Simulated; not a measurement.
# Sc/BP/Sc, plane by plane

A film of BP between Sc on both sides, with empty space beyond the electrodes. The picture shows the structure after relaxing the atoms with PBE.

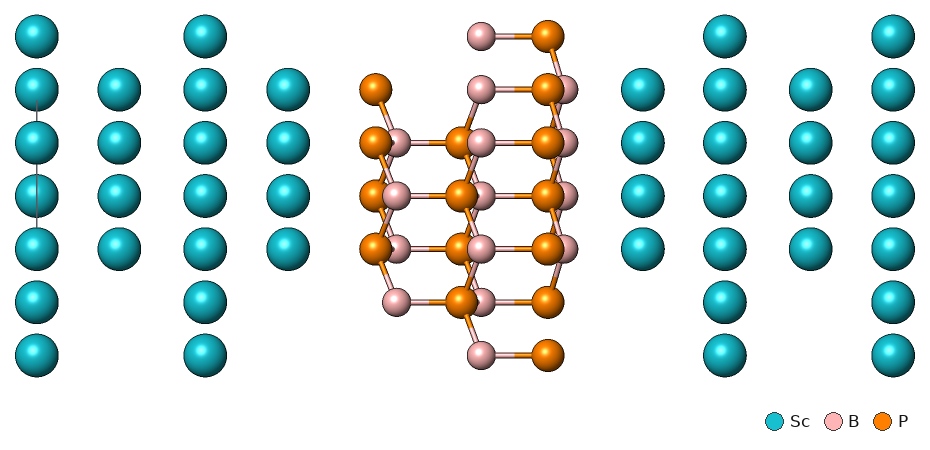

BP has the zinc-blende structure here. Left to right the picture shows four planes of Sc, six planes that each hold B or P, and four planes of Sc. From its first to its last plane the BP film measures 5.78 Å. Next to it the electrodes' nearest planes stand 2.69 Å away on the left and 2.43 Å on the right. To share one net in the plane, the materials are stretched (+) or compressed (−) along the interface: Sc by −1.5 % and BP by +1.6 %.

| plane | atoms | distance to the next (Å) |
| --- | --- | --- |
| 1 | 1 Sc | 2.54 |
| 2 | 1 Sc | 2.64 |
| 3 | 1 Sc | 2.55 |
| 4 | 1 Sc | 2.69 |
| 5 | 1 P | 0.64 |
| 6 | 1 B | 2.00 |
| 7 | 1 P | 0.61 |
| 8 | 1 B | 2.05 |
| 9 | 1 P | 0.49 |
| 10 | 1 B | 2.43 |
| 11 | 1 Sc | 2.52 |
| 12 | 1 Sc | 2.64 |
| 13 | 1 Sc | 2.54 |
| 14 | 1 Sc |  |

Cost of the run (relaxation of atoms, PBE, Sc8B3P3, 14 atoms, k-mesh 8×8×1, cutoff 420 eV): 23 s of wall time on 4 threads of Arm Neoverse V2, shared host.
